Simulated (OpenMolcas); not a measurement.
# BSiH5F− (SMILES F[BH2-][SiH3]): MP2/pcseg-0 (max step 0.05)

We compute a geometry optimisation of BSiH5F−. 

Program for the calculation: OpenMolcas 26.06.

2 further runs of the same task are left out: 2 set aside as unsound or not needed.

## (1) Starting point

BSiH5F− has 8 atoms, charge -1, and is taken as a singlet. SMILES: `F[BH2-][SiH3]`. The coordinates come from a GFN2-xTB relaxation. The run starts from this shape.

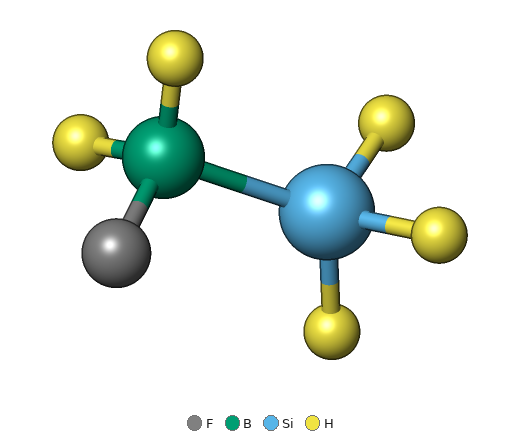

The structure, seen from a chosen angle (fluorine grey, boron teal, silicon blue, hydrogen yellow).

## (2) A geometry optimisation at MP2/pcseg-0 (max step 0.05)

Contents of input.xyz:

```xyz
8

F     -1.937480     0.406580    -0.660960
B     -0.499490     0.332990    -0.901400
Si     0.454800    -0.274440     0.729520
H     -0.139540     1.454280    -1.246950
H     -0.335260    -0.442010    -1.839350
H      0.373880     0.538550     1.978980
H      1.942360    -0.402970     0.629690
H      0.140720    -1.612990     1.310460
```

Contents of calc.inp:

```
>>> EXPORT MOLCAS_PRINT=2

&GATEWAY
  BasLib
  $CurrDir
  Coord
  input.xyz
  Basis
  pcseg-0
  Group
  NoSym
>>> EXPORT MOLCAS_MAXITER=60
>>> Do While

&SEWARD

&SCF
  Charge
  -1
  PrOrbitals
  0

&MBPT2
  Frozen
  7
  Grdt

&SLAPAF
  MaxStep
  0.05
>>> EndDo
```

The basis set pcseg-0 is read from a file made from the Basis Set Exchange's data (not shown).

Run with:

```bash
$ export MOLCAS_MEM=1860
$ pymolcas calc.inp > calc.log
```

Log:

```text
--- Start Module: gateway ---

                                              &GATEWAY

                       available to each process: 1.9 GB of memory, 1 thread

 Basis Set     1 Label: F.PCSEG-0
 Basis set is read from library:.
 basistype.tbl is not found

 Basis Set     2 Label: B.PCSEG-0
 Basis set is read from library:.
 basistype.tbl is not found

 Basis Set     3 Label: SI.PCSEG-0
 Basis set is read from library:.
 basistype.tbl is not found

 Basis Set     4 Label: H.PCSEG-0
 Basis set is read from library:.
 basistype.tbl is not found

++    Symmetry information:
      ---------------------

                    Character Table for C1

                             E
                    a        1  x, y, xy, Rz, z, xz, Ry, yz, Rx, I
--

++    Basis set information:
      ----------------------

      Basis set label: F.PCSEG-0.........

      Electronic valence basis set:
      ------------------
      Associated Effective Charge   9.000000 au
      Associated Actual Charge      9.000000 au
      Nuclear Model: Point charge

      Shell  nPrim  nBasis  Cartesian Spherical Contaminant
         s       6       3        X
         p       3       2        X

      Basis set label: B.PCSEG-0.........

      Electronic valence basis set:
      ------------------
      Associated Effective Charge   5.000000 au
      Associated Actual Charge      5.000000 au
      Nuclear Model: Point charge

      Shell  nPrim  nBasis  Cartesian Spherical Contaminant
         s       6       3        X
         p       3       2        X

      Basis set label: SI.PCSEG-0.........

      Electronic valence basis set:
      ------------------
      Associated Effective Charge  14.000000 au
      Associated Actual Charge     14.000000 au
      Nuclear Model: Point charge

      Shell  nPrim  nBasis  Cartesian Spherical Contaminant
         s       9       4        X
         p       6       3        X

      Basis set label: H.PCSEG-0.........

      Electronic valence basis set:
      ------------------
      Associated Effective Charge   1.000000 au
      Associated Actual Charge      1.000000 au
      Nuclear Model: Point charge

      Shell  nPrim  nBasis  Cartesian Spherical Contaminant
         s       3       2        X
--

++    Molecular structure info:
      -------------------------

                    ************************************************
                    **** Cartesian Coordinates / bohr, angstrom ****
                    ************************************************

     Center  Label                x              y              z                     x              y              z
        1      F1              -3.661307       0.768325      -1.249033             -1.937480       0.406580      -0.660960
        2      B2              -0.943899       0.629260      -1.703399             -0.499490       0.332990      -0.901400
        3      SI3              0.859447      -0.518616       1.378593              0.454800      -0.274440       0.729520
[... 4 lines of this table left out ...]
        8      H8               0.265922      -3.048109       2.476410              0.140720      -1.612990       1.310460

                    ***************************************
                    *    InterNuclear Distances / bohr    *
                    ***************************************

               1 F1            2 B2            3 SI3           4 H4            5 H5            6 H6
    1 F1       0.000000
    2 B2       2.758639        0.000000
    3 SI3      5.384966        3.750781        0.000000
    4 H4       4.085327        2.319257        5.087593        0.000000
    5 H5       4.086275        2.320093        5.088723        3.772435        0.000000
    6 H6       6.635357        5.701094        2.821109        6.410821        7.569296        0.000000
    7 H7       7.876851        5.621262        2.827854        6.353939        6.348252        4.295615
    8 H8       6.623234        5.697150        2.820605        7.565288        6.413680        4.280306

               7 H7            8 H8
    7 H7       0.000000
    8 H8       4.298245        0.000000

                    *******************************************
                    *    InterNuclear Distances / angstrom    *
                    *******************************************

               1 F1            2 B2            3 SI3           4 H4            5 H5            6 H6
    1 F1       0.000000
    2 B2       1.459809        0.000000
    3 SI3      2.849601        1.984828        0.000000
    4 H4       2.161862        1.227298        2.692238        0.000000
    5 H5       2.162364        1.227740        2.692836        1.996287        0.000000
    6 H6       3.511280        3.016889        1.492867        3.392460        4.005499        0.000000
    7 H7       4.168250        2.974644        1.496436        3.362360        3.359350        2.273142
    8 H8       3.504864        3.014802        1.492600        4.003378        3.393973        2.265040

               7 H7            8 H8
    7 H7       0.000000
    8 H8       2.274534        0.000000

[... 66 lines left out ...]
      Nuclear repulsion energy =   95.82709671
[... 43 lines left out ...]
                                   SCF        iterations: Energy and convergence statistics
[... 23 lines left out ...]
 *                                             SCF/KS-DFT Program, Final results                                             *
[... 37 lines left out ...]
      Dipole Moment (debye):
[... 35 lines left out ...]
      Nuclear repulsion energy =   95.82709671
[... 35 lines left out ...]
       Second-order correlation energy      =       -0.2506744152 a.u.
[... 2 lines left out ...]
       Reference weight ( Cref**2 )         =        0.92167
[... 118 lines left out ...]
 Convergence test a la Schlegel.
[... 1 line left out ...]
 Convergence criterion on step/parameter<=: 3.0E-04
[... 18 lines left out ...]
  force constant weighted redundant internal coordinates.
[... 21 lines left out ...]
       +  Value      Threshold Converged? +  Value      Threshold Converged? +
[... 98 lines left out ...]
WARNING!
[... 23 lines left out ...]
       +  Value      Threshold Converged? +  Value      Threshold Converged? +
[... 50 lines left out ...]
WARNING!
[... 24 lines left out ...]
       +  Value      Threshold Converged? +  Value      Threshold Converged? +
[... 50 lines left out ...]
WARNING!
[... 25 lines left out ...]
       +  Value      Threshold Converged? +  Value      Threshold Converged? +
[... 50 lines left out ...]
WARNING!
[... 26 lines left out ...]
       +  Value      Threshold Converged? +  Value      Threshold Converged? +
[... 50 lines left out ...]
WARNING!
[... 27 lines left out ...]
       +  Value      Threshold Converged? +  Value      Threshold Converged? +
[... 50 lines left out ...]
WARNING!
[... 28 lines left out ...]
       +  Value      Threshold Converged? +  Value      Threshold Converged? +
[... 50 lines left out ...]
WARNING!
[... 26 lines left out ...]
       +  Value      Threshold Converged? +  Value      Threshold Converged? +
[... 50 lines left out ...]
WARNING!
[... 26 lines left out ...]
       +  Value      Threshold Converged? +  Value      Threshold Converged? +
[... 50 lines left out ...]
WARNING!
[... 26 lines left out ...]
       +  Value      Threshold Converged? +  Value      Threshold Converged? +
[... 50 lines left out ...]
WARNING!
[... 26 lines left out ...]
       +  Value      Threshold Converged? +  Value      Threshold Converged? +
[... 50 lines left out ...]
WARNING!
[... 26 lines left out ...]
       +  Value      Threshold Converged? +  Value      Threshold Converged? +
[... 50 lines left out ...]
WARNING!
[... 26 lines left out ...]
       +  Value      Threshold Converged? +  Value      Threshold Converged? +
[... 50 lines left out ...]
WARNING!
[... 26 lines left out ...]
       +  Value      Threshold Converged? +  Value      Threshold Converged? +
[... 50 lines left out ...]
WARNING!
[... 26 lines left out ...]
       +  Value      Threshold Converged? +  Value      Threshold Converged? +
[... 50 lines left out ...]
WARNING!
[... 26 lines left out ...]
       +  Value      Threshold Converged? +  Value      Threshold Converged? +
[... 50 lines left out ...]
WARNING!
[... 26 lines left out ...]
       +  Value      Threshold Converged? +  Value      Threshold Converged? +
[... 50 lines left out ...]
WARNING!
[... 26 lines left out ...]
       +  Value      Threshold Converged? +  Value      Threshold Converged? +
[... 50 lines left out ...]
WARNING!
[... 26 lines left out ...]
       +  Value      Threshold Converged? +  Value      Threshold Converged? +
[... 14 lines left out ...]
  Geometrical information of the final structure
[... 6 lines left out ...]
 * Nuclear coordinates of the final structure / bohr     *
[... 111 lines left out ...]
      Nuclear repulsion energy =   92.18507151
[... 40 lines left out ...]
                                   SCF        iterations: Energy and convergence statistics
[... 8 lines left out ...]
       Convergence after   4 Iterations
--

 *****************************************************************************************************************************
 *                                             SCF/KS-DFT Program, Final results                                             *
 *                                                       Final Results                                                       *
 *****************************************************************************************************************************

::    Total SCF energy                               -415.2419965487
      One-electron energy                            -765.8932096568
      Two-electron energy                             258.4661415959
      Nuclear repulsion energy                         92.1850715121
      Kinetic energy (interpolated)                   415.6274383606
      Virial theorem                                    0.9990726266
      Total spin, S(S+1)                                0.0000000000
      Total spin, S                                     0.0000000000
      Max non-diagonal density matrix element           0.0000033929
      Max non-diagonal Fock matrix element              0.0000000000

      No orbitals printed

++    Molecular charges:
      ------------------

      Mulliken charges per centre
      ---------------------------

                F1      B2      SI3     H4      H5      H6      H7      H8
      Total    9.5652  4.7922 13.6172  1.1757  1.1757  1.2240  1.2259  1.2240

      N-E     -0.5652  0.2078  0.3828 -0.1757 -0.1757 -0.2240 -0.2259 -0.2240

      Total electronic charge=   34.000000

      Total            charge=   -1.000000
--

++    Molecular properties:
      ---------------------

      Charge (e):
                      =   -1.0000
      Dipole Moment (debye):
      Origin of the operator (angstrom)=   -0.4658    0.0542   -0.0150
                   X= -5.5401E-02               Y= -2.8662E-01               Z=  9.4210E-01           Total=  9.8629E-01
      Center of Charge (angstrom)
                     X=   -0.45426403               Y=    0.11390515               Z=   -0.21112086
      Quadrupole Moment (debye*angstrom):
      Origin of the operator (angstrom)=   -0.4658    0.0542   -0.0150
                  XX= -4.2518E+01              XY=  2.0824E+00              XZ= -4.4485E+00              YY= -3.6907E+01
                  YZ=  2.4385E+00              ZZ= -4.2258E+01
      In traceless form (debye*angstrom)
                  XX= -2.9357E+00              XY=  3.1236E+00              XZ= -6.6727E+00              YY=  5.4813E+00
                  YZ=  3.6578E+00              ZZ= -2.5456E+00
--

WARNING!
Default frozen orbitals as non valence orbitals is overwritten by user input.
Default values:   4

      Cartesian coordinates in angstrom:
      -----------------------------------------------------
      No.  Label        X            Y            Z
      -----------------------------------------------------
       1   F1        -2.02800705   0.42932259  -0.68740526
       2   B2        -0.57904701   0.36244203  -0.96892464
       3   SI3        0.47906676  -0.29406886   0.78287216
[... 4 lines of this table left out ...]
       8   H8         0.14867373  -1.66921234   1.34213276
      -----------------------------------------------------
      Nuclear repulsion energy =   92.18507151

      Contents of RUNFILE file:
      -------------------------

      Symmetry species                           1
                                                 a
      Number of basis functions                 41
      Frozen occupied orbitals                   7
      Active occupied orbitals                  10
      Active external orbitals                  24
      Deleted external orbitals                  0

      Reference numbers of frozen occupied orbitals according to the original input sequence
      symmetry species 1                        1  2  3  4  5  6  7

      Energies of the active occupied orbitals

      symmetry species 1                    -1.297620     -0.558892     -0.491341     -0.406812     -0.402438
                                            -0.373117     -0.289231     -0.283946     -0.230089     -0.163328

      Energies of the active external orbitals

      symmetry species 1                     0.347436      0.359493      0.408381      0.436567      0.477349
                                             0.505514      0.515349      0.625893      0.736615      0.829204
                                             0.926577      0.976689      0.984477      1.010133      1.052263
                                             1.191963      1.194358      1.206436      1.272987      1.309467
                                             2.106450      2.515514      2.558248      2.795249

      ********************************************************************************************************
      *                                               Results                                                *
      ********************************************************************************************************

 Conventional algorithm used...

       SCF energy                           =     -415.2419965487 a.u.
       Second-order correlation energy      =       -0.2513083437 a.u.

       Total energy                         =     -415.4933048924 a.u.
       Reference weight ( Cref**2 )         =        0.92016

::    Total MBPT2 energy                             -415.4933048924

++    Molecular properties:
      ---------------------

      Charge (e):
                      =   -1.0000
      Dipole Moment (debye):
      Origin of the operator (angstrom)=   -0.4658    0.0542   -0.0150
                   X= -3.1081E-01               Y= -3.1778E-01               Z=  1.1302E+00           Total=  1.2144E+00
      Center of Charge (angstrom)
                     X=   -0.40108902               Y=    0.12039324               Z=   -0.25027497
      Quadrupole Moment (debye*angstrom):
      Origin of the operator (angstrom)=   -0.4658    0.0542   -0.0150
                  XX= -4.1678E+01              XY=  1.8841E+00              XZ= -4.1055E+00              YY= -3.6895E+01
                  YZ=  2.3937E+00              ZZ= -4.2254E+01
      In traceless form (debye*angstrom)
                  XX= -2.1038E+00              XY=  2.8261E+00              XZ= -6.1582E+00              YY=  5.0714E+00
                  YZ=  3.5906E+00              ZZ= -2.9676E+00
--

       Zeroth-order energy (E0)             =     -156.7758549529 a.u.

       Shanks-type energy S1(E)             =     -415.4935494790 a.u.

       Data processing and timing information:

       Section                                              time(sec)
                                                          CPU  Elapsed

      Input data processing                              0.02      0.03
      Transformation of integrals                        0.07      0.10
      MBPT2 calculations (BJAI)                          0.11      0.19
      Total MBPT2 calculations                           0.20      0.32

--- Stop Module: last_energy /rc=_RC_ALL_IS_WELL_ ---
--- Module last_energy spent 1 second ---

>>> END DO

.##################.
.# Happy landing! #.
.##################.

    Timing: Wall=40.96 User=30.86 System=9.88
```

Run time: 42 s. Hardware: 1 thread of Arm Neoverse V1, shared host; peak memory 0.38 GiB.

Step by step:

```csv
step,energy from the first frame kept (eV),largest force (eV/Å)
0,0.0000,1.9856
1,-0.0463,1.8641
2,-0.0864,1.7366
3,-0.1202,1.5922
4,-0.1484,1.4319
5,-0.1716,1.2570
6,-0.1970,0.9915
7,-0.2148,0.7186
8,-0.2264,0.4504
9,-0.2342,0.1202
10,-0.2348,0.0557
11,-0.2352,0.0486
12,-0.2354,0.0815
13,-0.2358,0.0321
14,-0.2359,0.0142
15,-0.2359,0.0126
16,-0.2360,0.0057
17,-0.2360,0.0091
18,-0.2360,0.0036
```

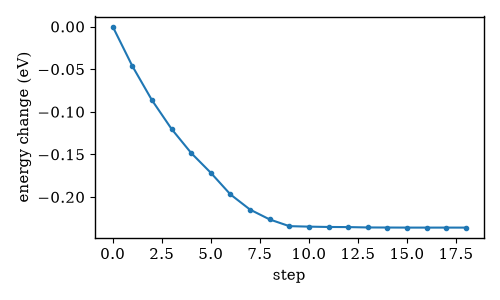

Energy along the run.

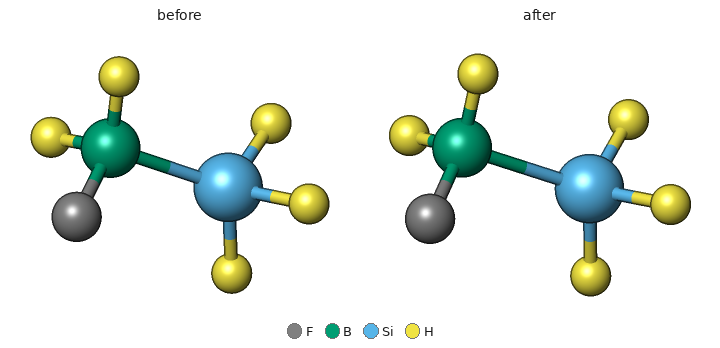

Before and after, at one scale.

After the run. Bond lengths: F1–B2 1.478 Å, B2–Si3 2.149 Å, B2–H4 1.233 Å, B2–H5 1.233 Å, Si3–H6 1.521 Å, Si3–H7 1.523 Å, Si3–H8 1.521 Å. Some angles: F1–B2–Si3 110.0°, F1–B2–H4 113.0°, F1–B2–H5 113.0°, Si3–B2–H4 105.4°, Si3–B2–H5 105.4°, B2–Si3–H6 118.0°, B2–Si3–H7 114.1°, B2–Si3–H8 118.0°, H4–B2–H5 109.6°, H6–Si3–H7 101.6°.

## (3) Results

Level: MP2/pcseg-0 (max step 0.05), 7 core orbitals frozen.

| quantity | value |
| --- | --- |
| total energy at the end | -415.49330 Eh |
| HOMO energy (Hartree–Fock orbitals) | -4.44 eV |
| LUMO energy (Hartree–Fock orbitals) | 9.45 eV |
| HOMO–LUMO gap (to an unbound level, set by the basis) | 13.90 eV |
| correlation energy (7 core orbitals frozen) | -251.3 mEh |

At the final geometry: Bond lengths: F1–B2 1.478 Å, B2–Si3 2.149 Å, B2–H4 1.233 Å, B2–H5 1.233 Å, Si3–H6 1.521 Å, Si3–H7 1.523 Å, Si3–H8 1.521 Å. Some angles: F1–B2–Si3 110.0°, F1–B2–H4 113.0°, F1–B2–H5 113.0°, Si3–B2–H4 105.4°, Si3–B2–H5 105.4°, B2–Si3–H6 118.0°, B2–Si3–H7 114.1°, B2–Si3–H8 118.0°, H4–B2–H5 109.6°, H6–Si3–H7 101.6°. The optimisation took 18 steps and changed the energy by -0.236 eV. Mulliken charges of the mean-field density run from -0.57 on F1 to +0.38 on Si3; they depend strongly on the basis.
